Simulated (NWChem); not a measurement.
**H2O2Si (SMILES O[Si]O) at CISD/STO-3G (scan kind bond)**

We compute the energy along one coordinate of H2O2Si. 

The results are computed with NWChem 7.3.0.

**1. The molecule**

H2O2Si: 5 atoms, total charge 0, spin state singlet. As SMILES, `O[Si]O`. The shape was changed from the relaxed one by the stated rule.

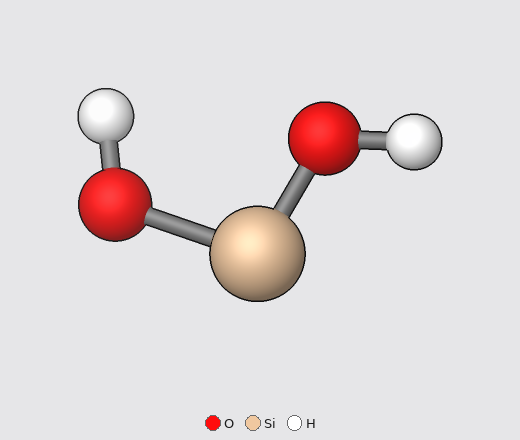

Viewed from a chosen angle; oxygen red, silicon light orange, hydrogen white.

**2. The energy along one coordinate at CISD/STO-3G (scan kind bond)**

The input, geom.nw:

```
start geom
title "H2O2Si cisd"
memory stack 880 mb heap 220 mb global 1100 mb
charge 0

geometry units angstroms noautosym nocenter noautoz
 O       -1.255763       0.041406      -0.349960
 Si      -0.024563      -0.644294       0.492740
 O        1.036000       0.187500       0.068600
 H       -1.044463       0.795906      -0.911060
 H        1.901100      -0.013100       0.433400
end

basis spherical bse
 * library STO-3G
end

scf
 thresh 1e-08
 maxiter 80
 print low
end

tce
 scf
 cisd
 freeze core 7
 maxiter 150
end

task tce

geometry noautosym nocenter noautoz
 O       -1.443406      -0.105762      -0.274917
 Si      -0.212206      -0.791462       0.567783
 O        1.036000       0.187500       0.068600
 H       -1.232106       0.648738      -0.836017
 H        1.901100      -0.013100       0.433400
end

task tce

geometry units angstroms noautosym nocenter noautoz
 O    -1.630300   -0.252341   -0.200175
 Si   -0.399100   -0.938041    0.642525
 O     1.036000    0.187500    0.068600
 H    -1.419000    0.502159   -0.761275
 H     1.901100   -0.013100    0.433400
end

task tce

geometry noautosym nocenter noautoz
 O    -1.880241   -0.448369   -0.100219
 Si   -0.649041   -1.134069    0.742481
 O     1.036000    0.187500    0.068600
 H    -1.668941    0.306131   -0.661319
 H     1.901100   -0.013100    0.433400
end

task tce

geometry units angstrom noautosym nocenter noautoz
 O    -2.191730   -0.692668    0.024352
 Si   -0.960530   -1.378368    0.867052
 O     1.036000    0.187500    0.068600
 H    -1.980430    0.061832   -0.536748
 H     1.901100   -0.013100    0.433400
end

task tce

geometry units angstroms noautosym nocenter noautoz
 O    -2.566267   -0.986416    0.174137
 Si   -1.335067   -1.672116    1.016837
 O     1.036000    0.187500    0.068600
 H    -2.354967   -0.231916   -0.386963
 H     1.901100   -0.013100    0.433400
end

task tce

geometry noautosym nocenter noautoz
 O    -3.065399   -1.377883    0.373750
 Si   -1.834199   -2.063583    1.216450
 O     1.036000    0.187500    0.068600
 H    -2.854099   -0.623383   -0.187350
 H     1.901100   -0.013100    0.433400
end

task tce

geometry units angstrom noautosym nocenter noautoz
 O       -3.689878      -1.867658       0.623491
 Si      -2.458678      -2.553358       1.466191
 O        1.036000       0.187500       0.068600
 H       -3.478578      -1.113158       0.062391
 H        1.901100      -0.013100       0.433400
end

task tce
```

On the command line:

```bash
$ nwchem geom.nw > geom.out
```

Output:

```text
Northwest Computational Chemistry Package (NWChem) 7.3.0
             --------------------------------------------------------

           Job information
           ---------------

    nwchem branch   = 7.3.0
    use scalapack   = T
    input           = geom.nw
    prefix          = geom.
    data base       = ./geom.db
    status          = startup
    nproc           =        1

           Memory information
           ------------------

    heap     =     28835836 doubles =      220.0 Mbytes
    stack    =    115343361 doubles =      880.0 Mbytes
    global   =    144179200 doubles =     1100.0 Mbytes (distinct from heap & stack)
    total    =    288358397 doubles =     2200.0 Mbytes
    verify   = yes
    hardfail = no

           Directory information
           ---------------------

  0 permanent = .
  0 scratch   = .

                                NWChem Input Module
                                -------------------

                                    H2O2Si cisd
                                    -----------

 Scaling coordinates for geometry "geometry" by  1.889725989
 (inverse scale =  0.529177249)

                             Geometry "geometry" -> ""
                             -------------------------

 Output coordinates in angstroms (scale by  1.889725989 to convert to a.u.)

[... 17 lines left out ...]
            Nuclear Dipole moment (a.u.)
[... 85 lines left out ...]
 Nuclear repulsion energy =    111.529989795115
[... 247 lines left out ...]
         Total SCF energy =   -434.449593246809
[... 150 lines left out ...]
 CISD total energy / hartree       =      -434.574787243664218
[... 102 lines left out ...]
      Two-electron energy =    269.366451286000
[... 246 lines left out ...]
       Final RHF  results
[... 160 lines left out ...]
 Iterations converged
[... 101 lines left out ...]
      One-electron energy =   -776.981419256231
[... 198 lines left out ...]
            Nuclear Dipole moment (a.u.)
[... 64 lines left out ...]
 Nuclear repulsion energy =     80.165544021809
[... 270 lines left out ...]
         Total SCF energy =   -434.102203036538
[... 179 lines left out ...]
 CISD total energy / hartree       =      -434.351822926263253
[... 102 lines left out ...]
         Total SCF energy =   -434.075963252203
[... 185 lines left out ...]
 CISD total energy / hartree       =      -434.348112762608991
[... 1 line left out ...]
 Singles contributions
    17a   (alpha) ---    16a   (alpha)       -0.3601205274

 Doubles contributions
    17a   (alpha)    17a   (beta ) ---    16a   (alpha)    16a   (beta )       -0.7653816212

 Task  times  cpu:        0.8s     wall:        0.8s
 Total times  cpu:        3.8s     wall:        3.8s
```

Wall time 4.5 s (1 thread of AMD EPYC 9R45 (Zen 5), shared host); peak memory 0.1 GiB.

The scan, from its lowest point:

```tsv
O3–Si2 (Å)	energy (kJ/mol)
1.413	173.4
1.663	0.0
1.912	67.3
2.245	245.4
2.660	429.7
3.159	540.2
3.824	585.4
4.656	595.1
```

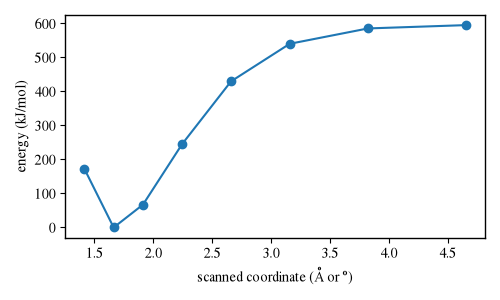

Energy along the scan.
